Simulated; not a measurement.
**Single-point calculation, with input and output: Ta₃O₂**

Ta₃O₂ (5 atoms in the cell), computed with DFT PBE, scalar-relativistic, plane waves, PAW, no spin polarisation.

The structure was built on a prototype by a generator; it need not be a known phase. It belongs to a series of runs on one base structure; here: anti-A-type sesquioxide type (P-3m1, No. 164). Figures and captions count atoms from 1; the log counts them from 0 in places.

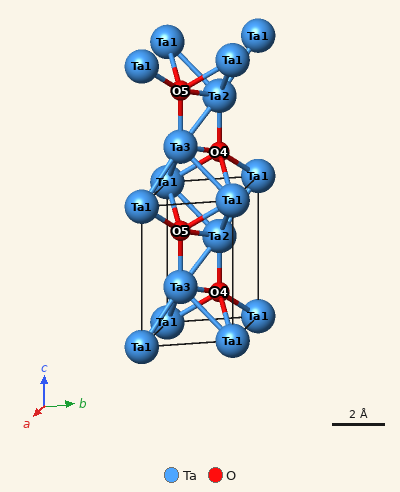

**Figure 1.** The input geometry (ball-and-stick view of the cell of the calculation, repeated 1 × 1 × 2, seen slightly off an axis; atoms are numbered from 1 in the order of the input).

Key numbers:

- outcome: converged
- space group (tolerance 0.01 Å): P-3m1 (164)
- electrons treated: 51
- free energy: −30927.7398 eV
- Fermi energy: 19.722 eV
- gap on the k-point mesh: none (metallic)
- pressure: 16.86 GPa
- largest force (length of the vector): 3.749 eV/Å
- hardware: 1 thread of Arm Neoverse N1, 60 GiB of memory available, shared host
- wall time: 4.7 s
- peak memory: 0.32 GiB

Spin–orbit coupling is left out, which matters for Ta. The cell holds an odd number of electrons but the run has no spin polarisation, so it comes out as a metal.

Input:
```yaml
crystal:
  lattice:
    - [3.6155525704, 0.0, 0.0]
    - [-1.8077762852, 3.1311603747, 0.0]
    - [0.0, 0.0, 5.6252125016]
  atoms:
    - { symbol: Ta, position: [0.0, 0.0, 0.0] }
    - { symbol: Ta, position: [0.3333333333, 0.6666666667, 0.645] }
    - { symbol: Ta, position: [0.6666666667, 0.3333333333, 0.355] }
    - { symbol: O, position: [0.3333333333, 0.6666666667, 0.245] }
    - { symbol: O, position: [0.6666666667, 0.3333333333, 0.755] }
basis:
  ecutwfc: 420
kpoints:
  mp_grid: { grid: [6, 6, 4] }
hamiltonian:
  xc: pbe
scf:
  occupations: { method: gaussian, width: 0.1 }
  lower_state_search: "off"
output:
  forces: true
  stress: true
  eigenvalues: true
```

Command:
```bash
dft run input.yaml --threads 1 --pin off --max-ram 2560MiB --backend cpu --events-out ev --progress --plain --runs-dir out
```

The program's output:
```
Engine: dft, aarch64-unknown-linux-gnu
Pseudopotentials: kind: paw
Pseudopotential: Ta, paw, valence charge 13, recommended cutoff 420 eV (normal), Ta.paw
Pseudopotential: O, paw, valence charge 6, recommended cutoff 420 eV (normal), O.paw
Functional definition: PBE
  parameter kappa = 0.804
  parameter beta = 0.06672455060314922
  exchange = pbe_x(kappa = kappa, mu = beta*pi^2/3)
  correlation = pbe_c(beta = beta)
Crystal: 5 atoms, lattice volume = 63.682 Å³
Basis set: ecut = 420 eV, 1243 PW (Γ), exchange–correlation on 50×50×80 points (8 copies of the dense FFT grid, shifted against one another)
Bands: 31, of which v1, the nominal top of the filled ones, is band 26 counted from 1 (25 counted from 0)
Symmetry: 12 space group operations
Space group: P-3m1 (ITA 164), of the structure as read, at distance tolerance 4.0e-5 Å
k-points: 24 of 144
Non-local potential: Ta, projectors of the file, l = 0: 3, l = 1: 2, l = 2: 2, l = 3: 1
Non-local potential: O, projectors of the file, l = 0: 2, l = 1: 2, l = 2: 1
PAW form: soft (Blöchl's): semilocal exchange-correlation on the pseudo side does not see the compensation charge
PAW one-centre angular grid: Ta, 590 points (default); XC on 64 Gauss nodes
PAW one-centre angular grid: O, 110 points (default); XC on 64 Gauss nodes
Initial density: superposition of atomic densities (neutral atoms: chi_scale 0, normalization atom), corrected by the library's trained network
Initial wavefunctions: pseudopotential atomic-orbital guess
Functional: x = pbe(κ = 0.804, μ = 0.2195149727645171), c = pbe(β = 0.06672455060314922)
SCF iter   1: F=—  HF=-30927.752352 eV  |F-HF|=—  |Δ(HF+E_count)|=         —  Δρ=1.26e-2  dr2=7.76e-2  ethr=1.77e-3  ⟨swp⟩=5.0  Hψ=3029  notcnv=0
preconditioner: auto → Kerker (q_TF=auto, 2.629 Å⁻¹)  [metal: Δε(μ)=0.062 eV  Ē_g=8.949 eV  σ=0.100 eV  W_gap=0.31  n_scr=22 (ndim 8)  ℏωp=24.2 eV  f_vac=0.000  D(μ)=3.55/eV (n_scr^D=34)]
SCF iter   2: F=—  HF=-30927.741223 eV  |F-HF|=—  |Δ(HF+E_count)|=   1.11e-2  Δρ=6.20e-3  dr2=1.19e-2  ethr=1.52e-4  ⟨swp⟩=1.2  Hψ=949  notcnv=0
SCF iter   3: F=—  HF=-30927.740168 eV  |F-HF|=—  |Δ(HF+E_count)|=   1.05e-3  Δρ=2.83e-3  dr2=3.31e-3  ethr=2.34e-5  ⟨swp⟩=2.1  Hψ=978  notcnv=0
SCF iter   4: F=—  HF=-30927.739814 eV  |F-HF|=—  |Δ(HF+E_count)|=   3.54e-4  Δρ=6.46e-4  dr2=2.16e-4  ethr=6.49e-6  ⟨swp⟩=2.0  Hψ=1016  notcnv=0
SCF iter   5: F=—  HF=-30927.739794 eV  |F-HF|=—  |Δ(HF+E_count)|=   1.96e-5  Δρ=1.98e-4  dr2=1.23e-5  ethr=4.23e-7  ⟨swp⟩=2.0  Hψ=1041  notcnv=0
SCF iter   6: F=—  HF=-30927.739813 eV  |F-HF|=—  |Δ(HF+E_count)|=   1.90e-5  Δρ=3.00e-5  dr2=4.44e-7  ethr=2.41e-8  ⟨swp⟩=2.4  Hψ=1192  notcnv=0
SCF iter   7: F=-30927.739813 eV  HF=-30927.739813 eV  |F-HF|=1.89e-8  |Δ(HF+E_count)|=   2.98e-8  Δρ=5.89e-6  dr2=2.67e-8  ethr=1.96e-10  ⟨swp⟩=6.7  Hψ=2990  notcnv=0
SCF 1 converged in 7 iterations: F = -30927.739813 eV  dr2 = 2.67e-8
  greatest PAW one-centre occupation: 0.999 electrons in one spin orbital (limit 2), on the Ta atom at site 2 (counted from 0), in its partial waves of l = 0
```

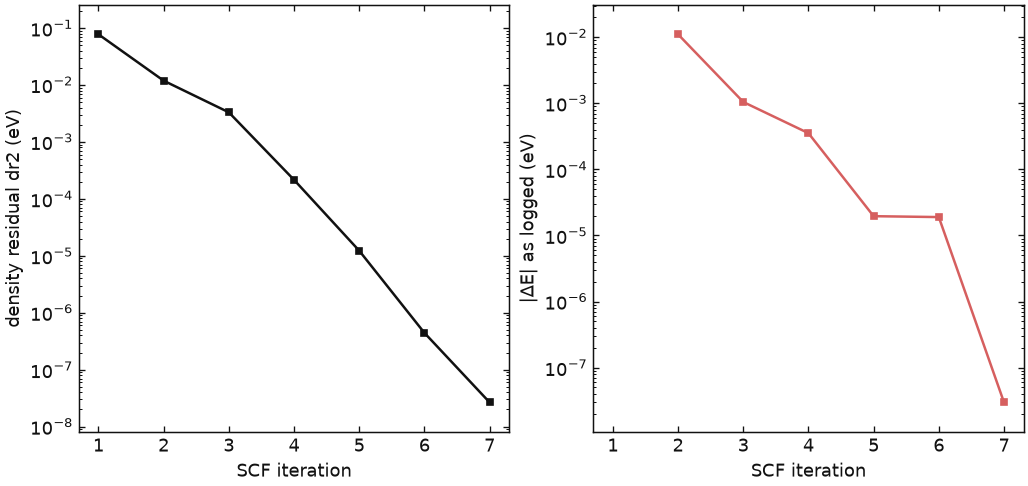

**Figure 2.** Convergence of the self-consistent field: density residual dr2 and size of the energy change against the SCF iteration. The residual falls at every step.

```
SCF converged after 7 iterations
Free energy (F): -30927.739813 eV
Harris-Foulkes:  -30927.739813 eV  (|F-HF|=1.89e-8)
Internal energy: -30927.721721 eV  (E = F + TS)
E sigma→0 (E₀):  -30927.730767 eV
Entropy (-TS):   -0.018093 eV (-3.619 meV/atom)
Fermi energy:    19.722287 eV
--- Per-component energies (eV) ---
  E_band       = -246.217559
  E_kinetic    = 1461.890641
  E_local      = -2163.029062  (includes V_loc(G=0)·N_el)
  E_nonlocal   = 143.591935
  E_hartree    = 763.572484
  E_xc         = -805.642888
  E_vxc        = -804.354439  (∫ρ·V_xc dr)
  E_paw        = -25507.056312  (= ΣΔE_a)
  E_vpaw       = -411.469680  (= ΣTr[D̂ρ^β])
  E_aug_tail   = 0.005162  (compensation charges beyond the density's cutoff)
  E_ewald      = -4821.053681
  E_smearing   = -0.018093  (= −TS)
  E_closure    = 0.000000  (closes the sum)
  Σ components = -30927.739813   (vs F -30927.739813, Δ=0.00e0)
--- Forces (eV/Å), atoms counted from 1 ---
  atom   1  Ta    -0.00000000    -0.00000000     0.00000000
  atom   2  Ta     0.00000000     0.00000000     3.74933250
  atom   3  Ta    -0.00000000     0.00000000    -3.74933250
  atom   4  O      0.00000000     0.00000000     0.48976834
  atom   5  O      0.00000000     0.00000000    -0.48976834
  max |Σ_I F_I| component: 2.08e-17 eV/Å
--- Stress (GPa, compression-positive) ---
        5.447449       0.000000       0.000000
       -0.000000       5.447449       0.000000
        0.000000       0.000000      39.674483
  P = ⅓ Tr σ = 16.8565 GPa (168.565 kbar)
--- Band table (eV; the first three rows and the last of 24) ---
  k-point 0: bands = ["-49.2387", "-48.9043", "-48.7119", "-15.9159", "-15.7701", "-15.7701", "-15.7598", "-15.7598", "-15.7568", "-15.1799", "-15.1799", "-14.9288", "-2.2185", "-1.6431", "11.1029", "11.4635", "11.4635", "11.5017", "11.5017", "12.1930", "15.1517", "16.1283", "16.1283", "17.8445", "21.1114", "21.1114", "21.1503", "21.2703", "21.2703", "21.3320", "21.3320"]
  k-point 1: bands = ["-49.2374", "-48.9078", "-48.7096", "-16.0098", "-15.8445", "-15.8445", "-15.6683", "-15.6683", "-15.5943", "-15.1975", "-15.1975", "-15.0035", "-2.1165", "-1.7066", "10.5786", "11.0975", "11.0975", "11.9024", "11.9024", "12.2424", "15.9859", "16.5515", "16.5515", "18.2848", "19.3768", "19.5007", "19.5007", "20.5310", "20.5310", "21.6275", "21.7821"]
  k-point 2: bands = ["-49.2361", "-48.9113", "-48.7075", "-16.0600", "-15.8741", "-15.8741", "-15.6192", "-15.6192", "-15.4387", "-15.2173", "-15.2173", "-15.1151", "-1.9230", "-1.8615", "10.1892", "10.9459", "10.9459", "12.0902", "12.0902", "12.2322", "17.2879", "17.6165", "17.6165", "17.7310", "17.8590", "17.8590", "19.1501", "20.2028", "20.2028", "21.3937", "21.9888"]
  k-point 23: bands = ["-49.2273", "-48.8062", "-48.8062", "-16.2217", "-16.2217", "-16.1986", "-15.6348", "-15.6348", "-15.5265", "-15.1747", "-15.0036", "-15.0036", "-1.5225", "-1.5225", "11.2431", "11.2431", "11.4024", "12.1221", "12.1221", "12.6867", "15.9325", "17.6306", "17.7906", "17.7906", "17.9687", "20.3523", "20.3523", "21.4338", "21.4338", "21.4634", "22.2155"]
```

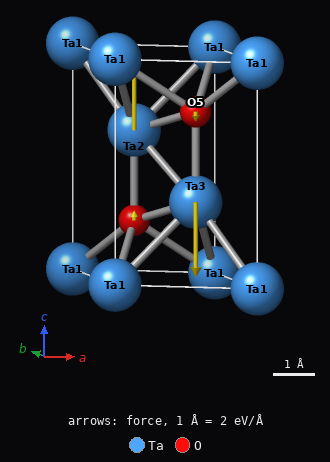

**Figure 3.** Forces on the atoms as yellow arrows (ball-and-stick view of the cell of the calculation, seen slightly off an axis; atoms are numbered from 1 in the order of the input). The largest act on Ta2, Ta3 (3.75 eV/Å). The geometry is not a stationary point of this energy.

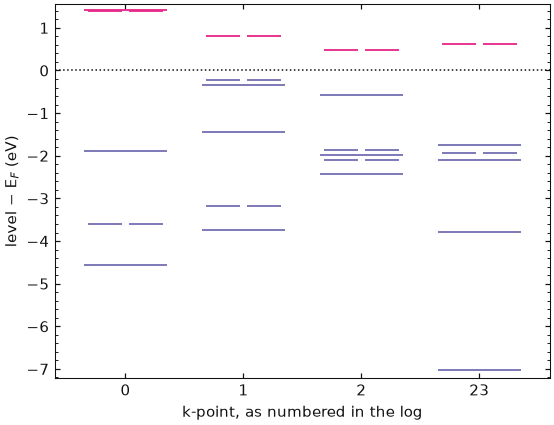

**Figure 4.** Kohn–Sham levels near the Fermi level (dotted) at the few k-points that the log prints; levels within 0.02 eV of each other stand side by side. The system is metallic on the full mesh.
